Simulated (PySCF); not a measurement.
```xyz
7

La    0.0000    0.0000    0.0000
N     2.3549    0.0000    0.0000
C     3.5452    0.0000    0.0000
N    -1.1774    2.0394    0.0000
C    -1.7726    3.0703    0.0000
N    -1.1775   -2.0394    0.0000
C    -1.7726   -3.0702    0.0000
```

Core potentials replace the inner electrons of La.

All numbers below come from PySCF, RKS r2SCAN, La def2-SVP with ECP46, N def2-SVP, C def2-SVP; non-relativistic Hamiltonian with scalar-relativistic core potentials where named; density fitting.

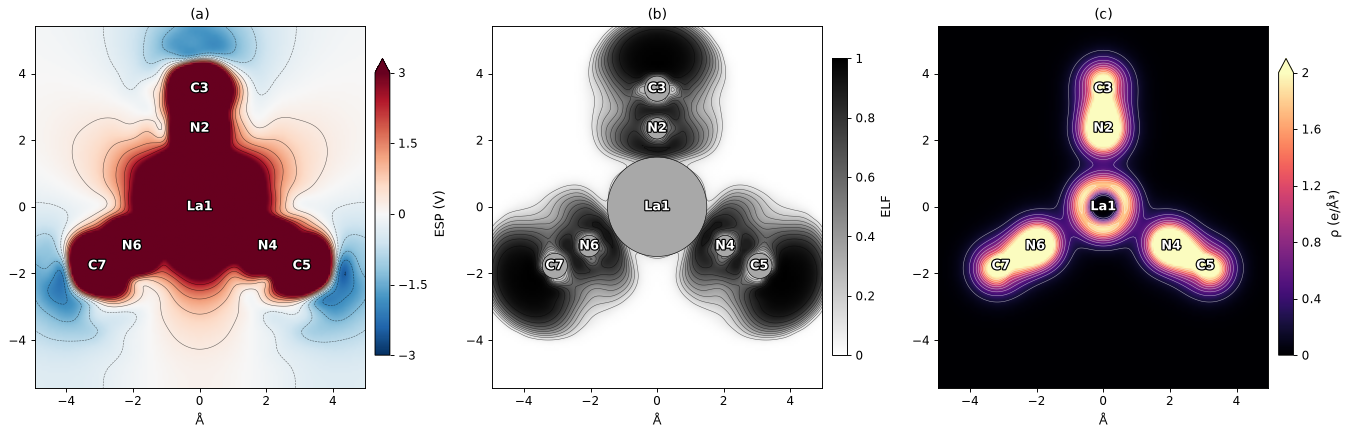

C₃LaN₃ (La(NC)3). (a) molecular electrostatic potential; (b) electron localisation function; (c) electron density on the molecular plane. Grey discs cover the atomic cores in the ELF map.

**Describe what can be read from this map.**

The plane passes through La, N and C nuclei. C–N (1.19 Å): ρ is about 3.3 e/Å³ halfway; the ELF peaks at about 0.90 between the atoms (a short, multiple covalent bond). La–N (2.35 Å): ρ is about 0.51 e/Å³ halfway; the ELF peaks at about 0.90 in the valence shell of N, 0.6 Å from its nucleus, and drops to about 0.25 between the two atoms: a closed-shell, largely ionic contact. The ELF also peaks beside C7, C5 and C3, away from the bonds: lone-pair regions. Outside the dense part of the molecule the potential is most negative (−2.5 V) near C3, C5 and C7.

Time and hardware: the PySCF run behind this (7 atoms in its input) needed 33 s (wall time) on 2 threads of Intel Xeon 6975P-C (Granite Rapids). The host was shared with other jobs, which can slow a run.
